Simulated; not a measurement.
# Simulated STM of Ag(110)-(2x1)-Sb surface alloy, part 3 of 3

Aim: Tersoff-Hamann images and vacuum spectra of Ag(110)-(2x1)-Sb surface alloy.

Plane-wave DFT, LDA, built-in PAW (the session's first sound run).

So far, work function, upper face (eV): step 2 (relaxing the slab) 4.61; step 3 (images and spectra) 4.64.

## 5. The same run with other settings: scf.algorithm = "direct_min" and hamiltonian.xc = "pbe"

This step: plane-wave DFT, LDA, built-in PAW; Tersoff-Hamann images, but for the change named below.

Another changed input: it repeats the earlier run that gave the images with scf.algorithm to direct_min and hamiltonian.xc from lda to pbe; its output block differs too.

Input file input.yaml:

```yaml
crystal:
  lattice:
    - [4.09, 0.0, 0.0]
    - [0.0, 5.7841334701, 0.0]
    - [0.0, 0.0, 23.0841334701]
  atoms:
    - { symbol: Ag, position: [0.0, 0.0, 0.3682182834] }
    - { symbol: Ag, position: [0.0, 0.5, 0.3682182834] }
    - { symbol: Ag, position: [0.5, 0.25, 0.4308601568] }
    - { symbol: Ag, position: [0.5, 0.75, 0.4308601568] }
    - { symbol: Ag, position: [0.0, 0.0, 0.4884381012] }
    - { symbol: Ag, position: [0.0, 0.5, 0.488565537] }
    - { symbol: Ag, position: [0.5, 0.2483475548, 0.5519135846] }
    - { symbol: Ag, position: [0.5, 0.7516524452, 0.5519135846] }
    - { symbol: Ag, position: [0.0, 0.0, 0.6073656136] }
    - { symbol: Sb, position: [0.0, 0.5, 0.6119041176] }
kpoints:
  mp_grid: { grid: [14, 10, 1] }
hamiltonian:
  xc: pbe
scf:
  occupations: { method: fermi_dirac, width: 0.05 }
  convergence: { dr2_threshold: 1.0e-09 }
  n_extra_bands: 22
  algorithm: direct_min
efield:
  axis: 3
  dipole_correction: true
  ramp_position: 0.97
  ramp_width: 0.06
output:
  band_densities: [{ e_range: [-0.5, 0] }, { e_range: [0, 0.5] }]
  write_potential: true
  write_density: true
  volumetric_format: npy
```

On the command line:

```sh
> dft run input.yaml --threads 4 --pin off --max-ram 6144MiB --backend cpu --events-out ev --progress --plain --runs-dir out
```

Numbers of over 12 decimals in the logs are rounded to 6 here.

The log of the run:

```text
[...]
Crystal: 10 atoms, lattice volume = 546.104 Å³
Basis set: ecut = 420 eV, 10691 PW (Γ)
Bands: 115, of which v1, the nominal top of the filled ones, is band 93 counted from 1 (92 counted from 0)
Symmetry: 4 space group operations
[...]
k-points: 48 of 140
[...]
SCF iter   1: F=—  HF=-74797.038304 eV  |F-HF|=—  |Δ(HF+E_count)|=         —  Δρ=1.36e-3  dr2=2.16e-2  ethr=1.77e-3  p=-0.040 e·Å  D=-1.31e-2 V/Å  ΔV_dip=0.30 eV  dr2_dipole=4.21e-4  V_vac-E_F(+/−)=4.40/4.09 eV  ⟨swp⟩=13.6  Hψ=26410  notcnv=0
[...]
SCF iter  11: F=-74797.037905 eV  HF=-74797.037905 eV  |F-HF|=1.46e-11  |Δ(HF+E_count)|=  2.91e-11  Δρ=8.60e-9  dr2=4.61e-13  ethr=4.18e-12 (applied; sched 1.00e-12)  p=-0.020 e·Å  D=-6.77e-3 V/Å  ΔV_dip=0.16 eV  dr2_dipole=7.19e-15  V_vac-E_F(+/−)=4.32/4.17 eV  ⟨swp⟩=2.0  Hψ=10029  notcnv=0
[...]
SCF 1 converged in 11 iterations: F = -74797.037905 eV  dr2 = 4.61e-13
[...]
SCF converged after 11 iterations
Stability not checked: this state was not tested for a lower state beside it, because a direct minimisation reached the state, and no test of it is asked (direct_minimisation; see scf.lower_state_search)
Free energy (F): -74797.037905 eV
[...]
Internal energy: -74797.017560 eV  (E = F + TS)
E sigma→0 (E₀):  -74797.027732 eV
Entropy (-TS):   -0.020345 eV (-2.034 meV/atom)
Fermi energy:    2.643747 eV
Dipole field:    D = -0.006766 V/Å  (p = -0.020420 e·Å, saw-weighted, corrected)
Work function:   Φ+ = 4.3232 eV   Φ− = 4.1671 eV
[...]
--- Band table (eV; the first three rows and the last of 48) ---
  k-point 0: bands = [... 89 lower, 0.8616, 1.0266, 2.2250, 2.5500, 2.7459, 3.0322, 4.1493, 4.6384, ... 18 higher]
  k-point 1: bands = [... 89 lower, 0.4415, 1.4925, 1.8604, 2.2833, 3.1093, 3.4201, 4.0588, 4.7350, ... 18 higher]
  k-point 2: bands = [... 89 lower, 0.2192, 0.8456, 2.0887, 2.6618, 3.3132, 3.3183, 4.7785, 4.9516, ... 18 higher]
  k-point 47: bands = [... 89 lower, 0.8246, 1.0863, 1.7535, 1.9606, 2.2636, 2.5329, 3.9831, 4.2979, ... 18 higher]
--- Band densities, each state counted as filled ---
  window                                       electrons  max residual (eV)  cut levels
  e_range: [-0.5, 0]                            1.642857             3.6e-7           0
  e_range: [0, 0.5]                             1.914286             2.7e-4           0
```

Run time: 4.5 min. Hardware: 4 threads of Intel Xeon 6975P-C (Granite Rapids), shared host; peak memory 5.1 GiB; 16 min of CPU time.

This step gave:

```
energy at zero smearing        : -74797.0277 eV
work function, upper face      : 4.323 eV
work function, lower face      : 4.167 eV
dipole along the normal        : -0.02042 e·Å
decay constant at -0.5 V       : 1.157 Å⁻¹
decay constant at +0.5 V       : 1.067 Å⁻¹
step between the vacuum levels : 0.1562 eV
```

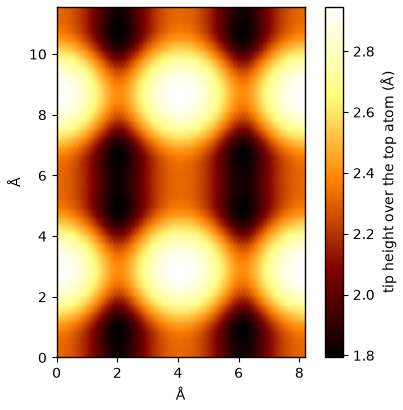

Tip height over the top atom over a1 and a2. Constant current at the density 3.966e-04 e/Å^3, sample bias -0.5 V. The cell is repeated, with its origin at the lower left corner.

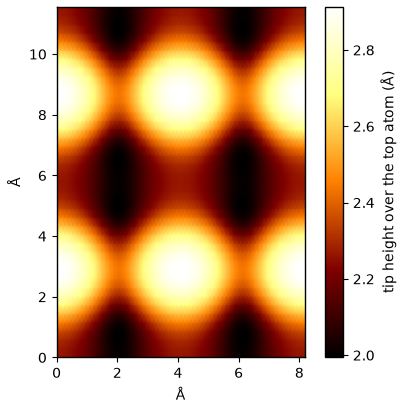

Tip height over the top atom over a1 and a2. Constant current at the density 4.592e-04 e/Å^3, sample bias +0.5 V. The cell is repeated, with its origin at the lower left corner.

| quantity | this run | earlier run | difference |
| --- | --- | --- | --- |
| work function, upper face (eV) | 4.323 | 4.638 | -0.31 |
| work function, lower face (eV) | 4.167 | 4.573 | -0.41 |
| dipole along the normal (e·Å) | -0.02042 | -0.008553 | -0.012 |
| decay constant at -0.5 V (Å⁻¹) | 1.157 | 1.205 | -0.048 |
| corrugation at -0.5 V, setpoint from 2.5 Å (Å) | 1.168 | 1.153 | 0.014 |
| decay constant at +0.5 V (Å⁻¹) | 1.067 | 1.118 | -0.051 |
| corrugation at +0.5 V, setpoint from 2.5 Å (Å) | 0.9333 | 0.8645 | 0.069 |

What moves beyond 0.01 in its unit (for the dipole 0.5 % and 5e-5 e·Å, for corrugations under 0.1 Å a tenth of their size): dipole along the normal (-0.0119 e·Å), work function, lower face (-0.406 eV), work function, upper face (-0.315 eV), corrugation at +0.5 V, setpoint from 2.5 Å (+0.0688 Å) and decay constant at +0.5 V (-0.051 Å⁻¹), among others.

## 6. What came out

```
work function                                                         : 4.64 eV
filled states, sample bias -0.1 V, setpoint the mean density at 4 Å   : corrugation 2.2 Å, highest over Sb
filled states, sample bias -0.5 V, setpoint the mean density at 2.5 Å : corrugation 1.2 Å, highest over Sb
filled states, sample bias -0.5 V, setpoint the mean density at 4 Å   : corrugation 0.75 Å, highest over Sb
filled states, sample bias -1 V, setpoint the mean density at 2.5 Å   : corrugation 0.87 Å, highest over Sb
filled states, sample bias -1 V, setpoint the mean density at 4 Å     : corrugation 0.50 Å, highest over Sb
empty states, sample bias +0.1 V, setpoint the mean density at 2.5 Å  : corrugation 0.67 Å, highest over Sb
empty states, sample bias +0.1 V, setpoint the mean density at 4 Å    : corrugation 0.29 Å, highest over Sb
empty states, sample bias +0.5 V, setpoint the mean density at 2.5 Å  : corrugation 0.86 Å, highest over Sb
empty states, sample bias +0.5 V, setpoint the mean density at 4 Å    : corrugation 0.53 Å, highest over Sb
empty states, sample bias +1 V, setpoint the mean density at 2.5 Å    : corrugation 0.86 Å, highest over Sb
empty states, sample bias +1 V, setpoint the mean density at 4 Å      : corrugation 0.47 Å, highest over Sb
```

What this shows: The bright spots lie over Sb in the filled states and over Sb in the empty states, with corrugations from 0.29 to 2.2 Å. Between 3 and 5 Å the density falls as exp(−2κz) with κ from 1.10 to 1.25 Å⁻¹, so the current drops by a factor of 9.1 to 12 per ångström. Windows of 0.1 eV or less hold few states of the mesh, so their images are sensitive to sampling. The Tersoff-Hamann model takes an s-wave tip and leaves out forces between tip and sample. Images nearer than 3 Å are at the edge of what it can describe. The in-plane cell was held at the value typed in, not relaxed. Spin-orbit coupling is left out, which matters for the bands of elements this heavy.

[Logs are printed without paths, hosts, clocks, repeated set-up lines and the standing remarks that a program may print on its own settings, such as how far it seeks lower states.]

[Hosts, paths, dates, database ids (printed as entryN), source tags and the programs' standing remarks are cut or masked in the printed files.]
